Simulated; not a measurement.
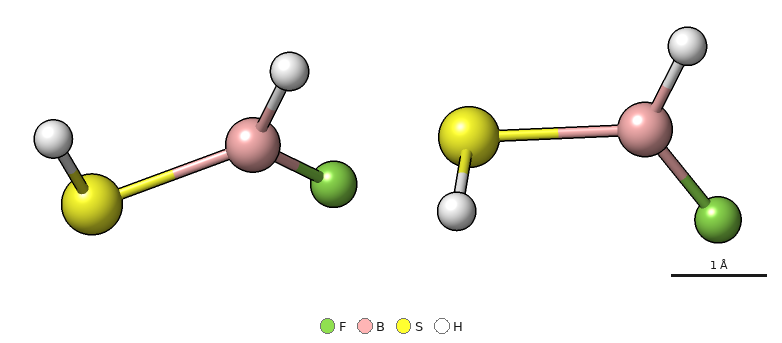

Two geometries of BH$_{2}$SF (coarse preliminary run), drawn at one scale. One is the start of a relaxation, the other its converged end. Style: ball-and-stick. Shown at a tilt.

Theory: RKS PBE-D4/def2-SVP. (force threshold 0.03 eV/Å; at most 200 steps)

**Which one is relaxed?**

The left one is the relaxed one. The start comes from a force field. Over 9 geometry steps the energy falls by 18.1 kcal/mol. The largest force component goes from 2.9 to 0.018 eV/Å. The largest move after the best rigid fit is that of an H atom, 0.77 Å. By element the largest moves are H 0.77 Å, S 0.73 Å, F 0.47 Å, B 0.16 Å. Some distances before and after: B–F 1.397 → 1.333 Å, B–H 1.156 → 1.215 Å, B–S 1.858 → 1.807 Å, H–S 1.389 → 1.361 Å. Among the angles between lasting bonds that change: S–B–H 117.0° → 122.8°, F–B–H 123.9° → 119.3°. Among other motions, groups turn about B–S by about 90°.

Cost: a run of the calculation behind this (5 atoms in its input) took 4.2 s of wall time on 2 threads (processor not recorded). The program was a development build.
